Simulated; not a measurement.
Geometry relaxation of GaP (part 1 of 5)

System: GaP (8 atoms in the cell).
Method: DFT PBEsol, scalar-relativistic, plane waves, PAW.

The run did not end well. It belongs to a series of runs on one base structure; here: zigzag ribbon, 4 formula units a period, edge spins opposed. Figures and captions count atoms from 1; the log counts them from 0 in places.

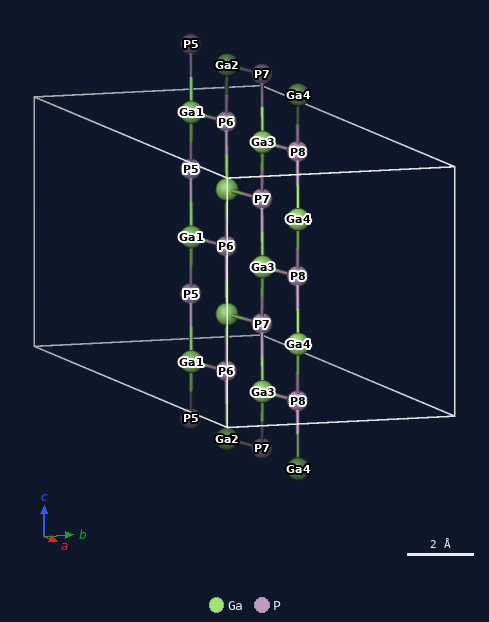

Figure 1. The starting structure (ball-and-stick view of the 2 repeat of the cell, with the vacuum cut short, seen slightly off an axis; neighbours outside the cell are drawn fainter; atoms are numbered from 1 in the order of the input). An atom can appear more than once, as a periodic image.

## Input
```yaml
crystal:
  lattice:
    - [20.1, 0.0, 0.0]
    - [0.0, 9.7, 0.0]
    - [0.0, 0.0, 3.8580479662]
  atoms:
    - { symbol: Ga, position: [0.2783636784, 0.4812569229, 0.0] }
    - { symbol: Ga, position: [0.4445909196, 0.4812569229, 0.5] }
    - { symbol: Ga, position: [0.6108181608, 0.4812569229, 0.0] }
    - { symbol: Ga, position: [0.777045402, 0.4812569229, 0.5], spin: -1.0 }
    - { symbol: P, position: [0.222954598, 0.5187430771, 0.5], spin: 1.0 }
    - { symbol: P, position: [0.3891818392, 0.5187430771, 0.0] }
    - { symbol: P, position: [0.5554090804, 0.5187430771, 0.5] }
    - { symbol: P, position: [0.7216363216, 0.5187430771, 0.0] }
basis:
  ecutwfc: 420
kpoints:
  mp_grid: { grid: [1, 1, 14] }
hamiltonian:
  xc: pbesol
scf:
  occupations: { method: gaussian, width: 0.05 }
output:
  forces: true
  stress: true
  eigenvalues: true
  populations: true
  write_density: true
  write_potential: true
  elf: true
  volumetric_format: npy
magnetization:
  spin_polarized: true
relax:
  adjacent_minimum: "off"
  f_tol: 0.02
  max_steps: 45
  cell: { fix: [a, b, alpha, beta, gamma], stress_tol: 0.03 }
```

Run on 4 threads of Arm Neoverse V2, 24 GiB of memory available, shared host.

Command:
```bash
dft run input.yaml --threads 4 --pin off --max-ram 11264MiB --backend cpu --events-out ev --progress --plain --runs-dir out
```

## The program's output
```
Engine: dft, aarch64-unknown-linux-gnu
Pseudopotentials: kind: paw
Pseudopotential: Ga, paw, valence charge 13, recommended cutoff 420 eV (normal), Ga.paw
Pseudopotential: P, paw, valence charge 5, recommended cutoff 420 eV (normal), P.paw
Functional definition: PBEsol
  exchange = pbesol_x
  correlation = pbesol_c
Crystal: 8 atoms, lattice volume = 752.204 Å³
Basis set: ecut = 420 eV, 14791 PW (Γ), exchange–correlation on 270×144×54 points (8 copies of the dense FFT grid, shifted against one another)
Bands: 45, of which v1, the nominal top of the filled ones, is band 36 counted from 1 (35 counted from 0)
Symmetry: 2 space group operations
Space group: Pm (ITA 6), of the structure as read, at distance tolerance 9.1e-5 Å
Magnetic group: BNS 6.18 (UNI 25), of the structure as read, at distance tolerance 9.1e-5 Å
k-points: 8 of 14
Non-local potential: Ga, projectors of the file, l = 0: 2, l = 1: 2, l = 2: 3, l = 3: 1
Non-local potential: P, projectors of the file, l = 0: 2, l = 1: 2, l = 2: 2
PAW form: soft (Blöchl's): semilocal exchange-correlation on the pseudo side does not see the compensation charge
PAW frozen core: Ga, regenerated for the run's functional, and the local potential with it (the file was generated under x = pbe(κ = 0.804, μ = 0.2195149727645171), c = pbe(β = 0.06672455060314922))
PAW frozen core: P, regenerated for the run's functional, and the local potential with it (the file was generated under x = pbe(κ = 0.804, μ = 0.2195149727645171), c = pbe(β = 0.06672455060314922))
PAW one-centre angular grid: Ga, 590 points (default); XC on 64 Gauss nodes
PAW one-centre angular grid: P, 110 points (default); XC on 64 Gauss nodes
Initial density: superposition of atomic densities (neutral atoms: chi_scale 0, normalization atom)
Starting moments: Σ|m| = 2 μB on 2 of 8 sites
Starting magnetic order: compensated ferrimagnet; no operation exchanges its spin sublattices
Initial wavefunctions: pseudopotential atomic-orbital guess
Functional: x = pbesol(κ = 0.804, μ = 0.12345679012345678), c = pbesol(β = 0.046)
SCF iter   1: F=—  HF=-17931.476646 eV  |F-HF|=—  |Δ(HF+E_count)|=         —  Δρ=2.22e-2 (↑2.03e-2 ↓2.22e-2)  dr2=1.75e1  dr2_m=2.11e0  M=0.000 μB ∫|m|=0.302 μB  β_m=0.30  ethr=3.10e-3  ⟨swp⟩=9.9  Hψ=3597  notcnv=0  defer=5
preconditioner: auto → Resta (q_TF=auto, 1.845 Å⁻¹)  ε∞=1.8  [insulator: Δε(μ)=0.286 eV  Ē_g=12.881 eV  σ=0.050 eV  W_gap=1.00  n_scr=72 (ndim 8)  ℏωp=11.5 eV  f_vac=0.633  D(μ)=0.00/eV (n_scr^D=0)  ε∞_Penn≈1.8  vacuum switching on, ρ_ref=1.2e-2 e/Å³]
spin=Collinear: Resta preconditioning applied to the charge; magnetization (m = ρ↑ − ρ↓) channel mixes plain (no charge-response kernel on spin).
SCF iter   2: F=—  HF=-17936.416656 eV  |F-HF|=—  |Δ(HF+E_count)|=    4.94e0  Δρ=2.26e-2 (↑2.26e-2 ↓1.85e-2)  dr2=1.56e2  dr2_m=1.04e0  M=0.007 μB ∫|m|=0.338 μB  β_m=0.30  ethr=3.10e-3  ⟨swp⟩=5.3  Hψ=1781  notcnv=0  defer=56
SCF iter   3: F=—  HF=-17930.169727 eV  |F-HF|=—  |Δ(HF+E_count)|=    6.25e0  Δρ=1.21e-2 (↑1.08e-2 ↓1.21e-2)  dr2=1.21e1  dr2_m=5.30e-1  M=0.000 μB ∫|m|=0.186 μB  β_m=0.30  ethr=3.10e-3  ⟨swp⟩=4.1  Hψ=1221  notcnv=0  defer=37
SCF iter   4: F=—  HF=-17929.263992 eV  |F-HF|=—  |Δ(HF+E_count)|=   9.06e-1  Δρ=7.37e-3 (↑6.78e-3 ↓7.37e-3)  dr2=4.51e-1  dr2_m=2.56e-1  M=0.112 μB ∫|m|=0.326 μB  β_m=0.30  ethr=3.10e-3  ⟨swp⟩=3.2  Hψ=1006  notcnv=0  defer=38
SCF iter   5: F=—  HF=-17929.206105 eV  |F-HF|=—  |Δ(HF+E_count)|=   5.79e-2  Δρ=5.13e-3 (↑4.67e-3 ↓5.13e-3)  dr2=2.38e-1  dr2_m=1.29e-1  M=0.077 μB ∫|m|=0.347 μB  β_m=0.30  ethr=6.26e-4  ⟨swp⟩=2.8  Hψ=848  notcnv=0  defer=38
SCF iter   6: F=—  HF=-17929.179874 eV  |F-HF|=—  |Δ(HF+E_count)|=   2.62e-2  Δρ=3.34e-3 (↑3.22e-3 ↓3.34e-3)  dr2=2.74e-1  dr2_m=6.45e-2  M=0.107 μB ∫|m|=0.370 μB  β_m=0.30  ethr=3.30e-4  ⟨swp⟩=3.8  Hψ=1053  notcnv=0  defer=38
SCF iter   7: F=—  HF=-17929.180031 eV  |F-HF|=—  |Δ(HF+E_count)|=   1.57e-4  Δρ=2.38e-3 (↑2.38e-3 ↓2.21e-3)  dr2=1.42e-1  dr2_m=3.34e-2  M=0.048 μB ∫|m|=0.390 μB  β_m=0.30  ethr=3.30e-4  ⟨swp⟩=3.1  Hψ=941  notcnv=0  defer=36
SCF iter   8: F=—  HF=-17929.178069 eV  |F-HF|=—  |Δ(HF+E_count)|=   1.96e-3  Δρ=1.59e-3 (↑1.59e-3 ↓1.55e-3)  dr2=9.94e-4  dr2_m=1.67e-2  M=0.068 μB ∫|m|=0.394 μB  β_m=0.30  ethr=1.98e-4  ⟨swp⟩=1.5  Hψ=725  notcnv=0  defer=34
SCF iter   9: F=—  HF=-17929.179965 eV  |F-HF|=—  |Δ(HF+E_count)|=   1.90e-3  Δρ=1.12e-3 (↑1.12e-3 ↓1.12e-3)  dr2=4.65e-4  dr2_m=8.62e-3  M=0.064 μB ∫|m|=0.408 μB  β_m=1.00  ethr=1.38e-6  ⟨swp⟩=3.2  Hψ=1351  notcnv=0  defer=34
SCF iter  10: F=—  HF=-17929.180425 eV  |F-HF|=—  |Δ(HF+E_count)|=   4.60e-4  Δρ=2.77e-4 (↑1.58e-4 ↓2.77e-4)  dr2=1.25e-3  dr2_m=3.14e-4  M=0.047 μB ∫|m|=0.468 μB  β_m=1.00  ethr=6.46e-7  ⟨swp⟩=3.0  Hψ=1349  notcnv=0  defer=34
SCF iter  11: F=—  HF=-17929.183154 eV  |F-HF|=—  |Δ(HF+E_count)|=   2.73e-3  Δρ=3.01e-4 (↑2.68e-4 ↓3.01e-4)  dr2=2.21e-4  dr2_m=5.34e-4  M=0.028 μB ∫|m|=0.560 μB  β_m=1.00  ethr=6.46e-7  ⟨swp⟩=2.0  Hψ=1187  notcnv=0  defer=34
SCF iter  12: F=—  HF=-17929.186459 eV  |F-HF|=—  |Δ(HF+E_count)|=   3.30e-3  Δρ=4.19e-4 (↑3.40e-4 ↓4.19e-4)  dr2=9.79e-4  dr2_m=9.38e-4  M=0.014 μB ∫|m|=0.684 μB  β_m=1.00  ethr=3.07e-7  ⟨swp⟩=3.0  Hψ=1384  notcnv=0  defer=34
SCF iter  13: F=—  HF=-17929.191698 eV  |F-HF|=—  |Δ(HF+E_count)|=   5.24e-3  Δρ=6.98e-4 (↑6.98e-4 ↓5.44e-4)  dr2=2.63e-3  dr2_m=2.36e-3  M=0.009 μB ∫|m|=0.879 μB  β_m=1.00  ethr=3.07e-7  ⟨swp⟩=3.0  Hψ=1483  notcnv=0  defer=34
SCF iter  14: F=—  HF=-17929.207775 eV  |F-HF|=—  |Δ(HF+E_count)|=   1.61e-2  Δρ=1.63e-3 (↑1.63e-3 ↓1.15e-3)  dr2=2.78e-2  dr2_m=1.00e-2  M=0.021 μB ∫|m|=1.281 μB  β_m=1.00  ethr=3.07e-7  ⟨swp⟩=3.4  Hψ=1561  notcnv=0  defer=34
SCF iter  15: F=—  HF=-17929.251283 eV  |F-HF|=—  |Δ(HF+E_count)|=   4.35e-2  Δρ=1.63e-3 (↑1.47e-3 ↓1.63e-3)  dr2=5.04e-2  dr2_m=9.53e-3  M=0.001 μB ∫|m|=1.663 μB  β_m=1.00  ethr=3.07e-7  ⟨swp⟩=4.0  Hψ=1809  notcnv=0  defer=34
SCF iter  16: F=—  HF=-17929.279605 eV  |F-HF|=—  |Δ(HF+E_count)|=   2.83e-2  Δρ=1.49e-3 (↑1.10e-3 ↓1.49e-3)  dr2=1.11e-1  dr2_m=2.10e-3  M=0.000 μB ∫|m|=1.802 μB  β_m=0.30  ethr=3.07e-7  ⟨swp⟩=4.0  Hψ=1869  notcnv=0  defer=34
Mixer restart at iter 16: flushing history
spin-set hold released at iteration 16 (site moments' squared step at or under half its running peak, from the soft ceiling on): the magnetisation degrees of freedom join the quasi-Newton model from the next iteration; the mixer history was flushed
SCF iter  17: F=—  HF=-17929.286736 eV  |F-HF|=—  |Δ(HF+E_count)|=   7.13e-3  Δρ=1.76e-3 (↑7.97e-4 ↓1.76e-3)  dr2=5.04e-1  dr2_m=4.25e-3  M=0.000 μB ∫|m|=1.418 μB  β_m=0.15  ethr=3.07e-7  ⟨swp⟩=4.2  Hψ=1930  notcnv=0  defer=35  recentre
SCF iter  18: F=—  HF=-17929.271676 eV  |F-HF|=—  |Δ(HF+E_count)|=   1.51e-2  Δρ=1.15e-3 (↑8.35e-4 ↓1.15e-3)  dr2=6.87e-2  dr2_m=1.49e-3  M=0.000 μB ∫|m|=1.793 μB  β_m=0.09  ethr=3.07e-7  ⟨swp⟩=3.7  Hψ=1831  notcnv=0  defer=35
SCF iter  19: F=—  HF=-17929.264116 eV  |F-HF|=—  |Δ(HF+E_count)|=   7.56e-3  Δρ=5.91e-4 (↑5.69e-4 ↓5.91e-4)  dr2=1.25e-2  dr2_m=5.39e-4  M=0.000 μB ∫|m|=1.753 μB  β_m=0.26  ethr=3.07e-7  ⟨swp⟩=3.0  Hψ=1533  notcnv=0  defer=33
SCF iter  20: F=—  HF=-17929.264659 eV  |F-HF|=—  |Δ(HF+E_count)|=   5.43e-4  Δρ=5.18e-4 (↑1.90e-4 ↓5.18e-4)  dr2=3.81e-2  dr2_m=3.93e-4  M=0.000 μB ∫|m|=1.663 μB  β_m=0.32  ethr=3.07e-7  ⟨swp⟩=3.0  Hψ=1591  notcnv=0  defer=33  recentre
SCF iter  21: F=—  HF=-17929.262558 eV  |F-HF|=—  |Δ(HF+E_count)|=   2.10e-3  Δρ=2.62e-4 (↑2.62e-4 ↓2.36e-4)  dr2=2.01e-3  dr2_m=1.16e-4  M=0.000 μB ∫|m|=1.746 μB  β_m=0.35  ethr=3.07e-7  ⟨swp⟩=3.1  Hψ=1433  notcnv=0  defer=33
SCF iter  22: F=—  HF=-17929.262359 eV  |F-HF|=—  |Δ(HF+E_count)|=   1.99e-4  Δρ=7.25e-5 (↑7.25e-5 ↓5.15e-5)  dr2=1.16e-4  dr2_m=1.14e-5  M=0.000 μB ∫|m|=1.745 μB  β_m=0.46  ethr=3.07e-7  ⟨swp⟩=2.2  Hψ=1294  notcnv=0  defer=33
SCF iter  23: F=—  HF=-17929.262372 eV  |F-HF|=—  |Δ(HF+E_count)|=   1.23e-5  Δρ=1.60e-5 (↑1.53e-5 ↓1.60e-5)  dr2=1.91e-5  dr2_m=1.15e-6  M=0.000 μB ∫|m|=1.746 μB  β_m=0.49  ethr=1.61e-7  ⟨swp⟩=2.0  Hψ=932  notcnv=0  defer=33
SCF iter  24: F=—  HF=-17929.262347 eV  |F-HF|=—  |Δ(HF+E_count)|=   2.48e-5  Δρ=7.73e-6 (↑6.62e-6 ↓7.73e-6)  dr2=7.00e-6  dr2_m=2.36e-7  M=0.000 μB ∫|m|=1.745 μB  β_m=0.42  ethr=2.65e-8  ⟨swp⟩=2.0  Hψ=940  notcnv=0  defer=33
SCF iter  25: F=—  HF=-17929.262346 eV  |F-HF|=—  |Δ(HF+E_count)|=   2.05e-7  Δρ=4.30e-6 (↑4.30e-6 ↓3.85e-6)  dr2=9.24e-7  dr2_m=8.02e-8  M=0.000 μB ∫|m|=1.745 μB  β_m=0.57  ethr=9.73e-9  ⟨swp⟩=2.0  Hψ=827  notcnv=0  defer=33
SCF iter  26: F=—  HF=-17929.262347 eV  |F-HF|=—  |Δ(HF+E_count)|=   1.94e-7  Δρ=2.09e-6 (↑1.26e-6 ↓2.09e-6)  dr2=1.94e-7  dr2_m=1.54e-8  M=0.000 μB ∫|m|=1.744 μB  β_m=0.57  ethr=1.28e-9  ⟨swp⟩=2.4  Hψ=932  notcnv=0  defer=33
SCF iter  27: F=—  HF=-17929.262347 eV  |F-HF|=—  |Δ(HF+E_count)|=   1.17e-8  Δρ=1.13e-6 (↑5.31e-7 ↓1.13e-6)  dr2=5.86e-8  dr2_m=3.90e-9  M=0.000 μB ∫|m|=1.744 μB  β_m=0.60  ethr=1.39e-10  ⟨swp⟩=22.8  Hψ=5964  notcnv=0
SCF iter  28: F=-17929.262347 eV  HF=-17929.262347 eV  |F-HF|=1.02e-10  |Δ(HF+E_count)|=   2.72e-9  Δρ=2.47e-7 (↑1.72e-7 ↓2.47e-7)  dr2=9.69e-10  dr2_m=2.59e-10  M=0.000 μB ∫|m|=1.744 μB  ethr=8.14e-11  ⟨swp⟩=9.6  Hψ=4292  notcnv=0
SCF 1 converged in 28 iterations: F = -17929.262347 eV  dr2 = 9.69e-10
  greatest PAW one-centre occupation: 0.995 electrons in one spin orbital (limit 2), on the Ga atom at site 3 (counted from 0), in its partial waves of l = 2
relax step   1: F+E_penalty+E_count = -17929.26234668 eV  Δ(F+E_penalty+E_count) = +0.000e0 eV  max|allowed force component| = 4.099e-1 eV/Å  Δτ_max = 0.0000 Å  P = +0.201 GPa  Ω = 752.204 Å³  fix = [a, b, alpha, beta, gamma]  reactions: a +0.506, b +0.037 GPa; gamma -0.038 GPa/rad  (28 SCF iters, dr2 threshold 1.00e-7 eV, accepted)
Crystal: 8 atoms, lattice volume = 749.917 Å³
Basis set: ecut = 420 eV, 14743 PW (Γ), exchange–correlation on 270×144×54 points (8 copies of the dense FFT grid, shifted against one another)
Initial density: handed on by an earlier stage of this run
Starting moments: Σ|m| = 2 μB on 2 of 8 sites; this step starts from the density that it was given
Initial wavefunctions: those handed on with the density
iter 1 solved again at ethr=2.18e-5 eV; its pass at ethr=3.10e-3 eV (dr2=1.57e-2 eV) is discarded
SCF iter   1: F=—  HF=-17929.236500 eV  |F-HF|=—  |Δ(HF+E_count)|=         —  Δρ=4.14e-3 (↑4.14e-3 ↓3.72e-3)  dr2=1.67e-2  dr2_m=1.02e-1  M=0.000 μB ∫|m|=1.734 μB  β_m=0.30  ethr=2.18e-5  ⟨swp⟩=3.2  Hψ=3574  notcnv=0
preconditioner: auto → Resta (q_TF=auto, 1.846 Å⁻¹)  ε∞=1.8  [insulator: Δε(μ)=0.191 eV  Ē_g=13.111 eV  σ=0.050 eV  W_gap=0.99  n_scr=72 (ndim 8)  ℏωp=11.5 eV  f_vac=0.662  D(μ)=0.12/eV (n_scr^D=0)  ε∞_Penn≈1.8  vacuum switching on, ρ_ref=1.2e-2 e/Å³]
spin=Collinear: Resta preconditioning applied to the charge; magnetization (m = ρ↑ − ρ↓) channel mixes plain (no charge-response kernel on spin).
SCF iter   2: F=—  HF=-17929.269138 eV  |F-HF|=—  |Δ(HF+E_count)|=   3.26e-2  Δρ=2.91e-3 (↑2.91e-3 ↓2.61e-3)  dr2=5.07e-3  dr2_m=5.08e-2  M=0.000 μB ∫|m|=1.736 μB  β_m=0.62  ethr=2.18e-5  ⟨swp⟩=2.0  Hψ=874  notcnv=0
SCF iter   3: F=—  HF=-17929.307414 eV  |F-HF|=—  |Δ(HF+E_count)|=   3.83e-2  Δρ=4.63e-4 (↑3.38e-4 ↓4.63e-4)  dr2=2.84e-2  dr2_m=4.62e-4  M=0.000 μB ∫|m|=1.707 μB  β_m=0.47  ethr=7.04e-6  ⟨swp⟩=2.9  Hψ=1484  notcnv=0
SCF iter   4: F=—  HF=-17929.304139 eV  |F-HF|=—  |Δ(HF+E_count)|=   3.27e-3  Δρ=2.42e-4 (↑1.17e-4 ↓2.42e-4)  dr2=7.41e-3  dr2_m=1.20e-4  M=0.000 μB ∫|m|=1.761 μB  β_m=0.36  ethr=7.04e-6  ⟨swp⟩=3.1  Hψ=1096  notcnv=0  defer=1
SCF iter   5: F=—  HF=-17929.303620 eV  |F-HF|=—  |Δ(HF+E_count)|=   5.19e-4  Δρ=1.14e-4 (↑7.80e-5 ↓1.14e-4)  dr2=8.20e-4  dr2_m=4.47e-5  M=0.000 μB ∫|m|=1.723 μB  β_m=0.32  ethr=7.04e-6  ⟨swp⟩=1.4  Hψ=769  notcnv=0  defer=1
SCF iter   6: F=—  HF=-17929.303581 eV  |F-HF|=—  |Δ(HF+E_count)|=   3.84e-5  Δρ=6.05e-5 (↑4.87e-5 ↓6.05e-5)  dr2=4.07e-5  dr2_m=1.70e-5  M=0.000 μB ∫|m|=1.730 μB  β_m=0.54  ethr=1.14e-6  ⟨swp⟩=2.0  Hψ=792  notcnv=0  defer=1
SCF iter   7: F=—  HF=-17929.303577 eV  |F-HF|=—  |Δ(HF+E_count)|=   4.38e-6  Δρ=2.69e-5 (↑2.08e-5 ↓2.69e-5)  dr2=1.40e-5  dr2_m=3.16e-6  M=0.000 μB ∫|m|=1.730 μB  β_m=0.55  ethr=5.65e-8  ⟨swp⟩=2.8  Hψ=1059  notcnv=0  defer=1
SCF iter   8: F=—  HF=-17929.303582 eV  |F-HF|=—  |Δ(HF+E_count)|=   5.35e-6  Δρ=1.05e-5 (↑6.53e-6 ↓1.05e-5)  dr2=2.27e-6  dr2_m=4.46e-7  M=0.000 μB ∫|m|=1.730 μB  β_m=0.61  ethr=1.95e-8  ⟨swp⟩=2.1  Hψ=946  notcnv=0  defer=1
iter 9 did not close the SCF: its close was put off for a magnetic moment that had not settled (scf_convergence_deferred on its scf_iter line)
SCF iter   9: F=-17929.303583 eV  HF=-17929.303583 eV  |F-HF|=4.46e-8  |Δ(HF+E_count)|=   8.07e-7  Δρ=3.76e-6 (↑2.08e-6 ↓3.76e-6)  dr2=1.75e-7  dr2_m=4.99e-8  M=0.000 μB ∫|m|=1.730 μB  β_m=0.62  ethr=1.11e-9  ⟨swp⟩=17.9  Hψ=6221  notcnv=0
iter 10 did not close the SCF: its close was put off for a magnetic moment that had not settled (scf_convergence_deferred on its scf_iter line)
SCF iter  10: F=-17929.303583 eV  HF=-17929.303583 eV  |F-HF|=1.43e-8  |Δ(HF+E_count)|=   8.66e-8  Δρ=1.49e-6 (↑1.08e-6 ↓1.49e-6)  dr2=3.78e-8  dr2_m=8.83e-9  M=0.000 μB ∫|m|=1.730 μB  β_m=0.63  ethr=2.44e-10  ⟨swp⟩=7.8  Hψ=5147  notcnv=0
SCF iter  11: F=-17929.303583 eV  HF=-17929.303583 eV  |F-HF|=1.19e-8  |Δ(HF+E_count)|=   1.71e-8  Δρ=7.90e-7 (↑5.03e-7 ↓7.90e-7)  dr2=1.81e-8  dr2_m=2.17e-9  M=0.000 μB ∫|m|=1.730 μB  ethr=5.25e-11  ⟨swp⟩=7.7  Hψ=4805  notcnv=0
SCF 2 converged in 11 iterations: F = -17929.303583 eV  dr2 = 1.81e-8
[... from here on the iterations of each SCF are left out, up to the last one ...]
relax step   2: F+E_penalty+E_count = -17929.30358316 eV  Δ(F+E_penalty+E_count) = -4.124e-2 eV  max|allowed force component| = 2.091e-1 eV/Å  Δτ_max = 0.0781 Å  P = +0.075 GPa  Ω = 749.917 Å³  energy of the carried Pulay correction = +1.167e-4 eV  fix = [a, b, alpha, beta, gamma]  reactions: a +0.138, b +0.031 GPa; gamma -0.023 GPa/rad  (11 SCF iters, dr2 threshold 8.00e-7 eV, accepted)
[... from here on the SCF iterations and repeated set-up lines of each step are left out, up to the last step ...]
SCF 3 converged in 25 iterations: F = -17929.366355 eV  dr2 = 8.80e-9
relax step   3: F+E_penalty+E_count = -17929.36635547 eV  Δ(F+E_penalty+E_count) = -6.277e-2 eV  max|allowed force component| = 2.900e-1 eV/Å  Δτ_max = 0.1947 Å  P = -0.096 GPa  Ω = 749.526 Å³  energy of the carried Pulay correction = +1.367e-4 eV  fix = [a, b, alpha, beta, gamma]  reactions: a -0.222, b +0.020 GPa; gamma -0.021 GPa/rad  (25 SCF iters, dr2 threshold 8.00e-7 eV, accepted)
SCF 4 converged in 18 iterations: F = -17929.441685 eV  dr2 = 2.08e-11
relax step   4: F+E_penalty+E_count = -17929.44168483 eV  Δ(F+E_penalty+E_count) = -7.533e-2 eV  max|allowed force component| = 4.830e-1 eV/Å  Δτ_max = 0.1945 Å  P = -0.217 GPa  Ω = 748.797 Å³  energy of the carried Pulay correction = +1.740e-4 eV  fix = [a, b, alpha, beta, gamma]  reactions: a -0.398, b -0.044 GPa; gamma -0.062 GPa/rad  (18 SCF iters, accepted)
SCF 5 converged in 19 iterations: F = -17929.507348 eV  dr2 = 4.57e-12
relax step   5: F+E_penalty+E_count = -17929.50734837 eV  Δ(F+E_penalty+E_count) = -6.566e-2 eV  max|allowed force component| = 1.906e-1 eV/Å  Δτ_max = 0.1614 Å  P = -0.112 GPa  Ω = 748.066 Å³  energy of the carried Pulay correction = +2.115e-4 eV  fix = [a, b, alpha, beta, gamma]  reactions: a -0.206, b -0.008 GPa; gamma -0.024 GPa/rad  (19 SCF iters, accepted)
SCF 6 converged in 20 iterations: F = -17929.554132 eV  dr2 = 1.73e-11
relax step   6: F+E_penalty+E_count = -17929.55413158 eV  Δ(F+E_penalty+E_count) = -4.678e-2 eV  max|allowed force component| = 1.797e-1 eV/Å  Δτ_max = 0.2000 Å  P = -0.119 GPa  Ω = 748.481 Å³  energy of the carried Pulay correction = +1.902e-4 eV  fix = [a, b, alpha, beta, gamma]  reactions: a -0.209, b -0.004 GPa; gamma -0.025 GPa/rad  (20 SCF iters, accepted)
SCF 7 converged in 18 iterations: F = -17929.588052 eV  dr2 = 2.65e-11
relax step   7: F+E_penalty+E_count = -17929.58805166 eV  Δ(F+E_penalty+E_count) = -3.392e-2 eV  max|allowed force component| = 2.673e-1 eV/Å  Δτ_max = 0.1945 Å  P = -0.236 GPa  Ω = 747.453 Å³  energy of the carried Pulay correction = +2.429e-4 eV  fix = [a, b, alpha, beta, gamma]  reactions: a -0.382, b -0.069 GPa; gamma +0.013 GPa/rad  (18 SCF iters, accepted)
SCF 8 converged in 18 iterations: F = -17929.609594 eV  dr2 = 1.46e-11
```

The PBEsol cell relaxation behind this (8 atoms in its input) was stopped at its time limit after 18 min of wall time on 4 threads of Arm Neoverse V2. The machine was shared with other jobs. The program was a development build.
